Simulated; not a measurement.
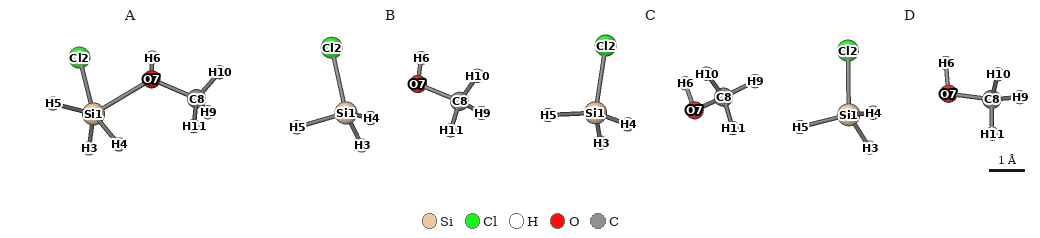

4 geometries from one relaxation of CH7ClOSi (started from a transition state, displaced along its imaginary mode), in shuffled order. Style: ball-and-stick. Shown at a tilt.

Computed with RKS PBE0-D4/def2-TZVP. Set-up: force threshold 0.005 eV/Å; at most 200 steps.

> Put them in the order of the run, from the start to the converged end.

A, B, D, C. They are steps 0, 9, 21, 49, at +1.236 eV, +0.278 eV, +0.032 eV relative to the last. The largest move after the best rigid fit is that of O7, 1.51 Å. Largest moves by element: O 1.51 Å, H 1.32 Å, Cl 1.04 Å, Si 0.57 Å, C 0.22 Å. Among the contacts that change: Si1–O7 1.990 → 3.077 Å, H6–O7 0.855 → 0.961 Å, Si1–Cl2 2.157 → 2.070 Å, Si1–H4 1.539 → 1.478 Å. Bonds break, among them: Si1–O7 (1.99 → 3.08 Å). Bond angles that change, for instance: Cl2–Si1–H4 160.0° → 109.1°, Cl2–Si1–H3 92.9° → 109.2°, H3–Si1–H4 97.6° → 112.8°. The energy falls by 1.236 eV in 43 accepted moves (49 points after the start). Largest force component: 6.7 eV/Å at the start, 0.003 eV/Å at the end. The line search rejected the trial steps at points 17, 22, 26, 27, 30, 34 of the run, counted from 0.

Run time: a run of the PBE0-D4/def2-TZVP calculation behind this (11 atoms in its input) needed 1.9 min of wall time on 4 threads of Arm Neoverse V2. Launch command: `dft run in.yaml --threads 4 --pin off --events-out ev --progress --plain --max-ram 9574MiB`. The host was shared with other jobs. The program was a development build.
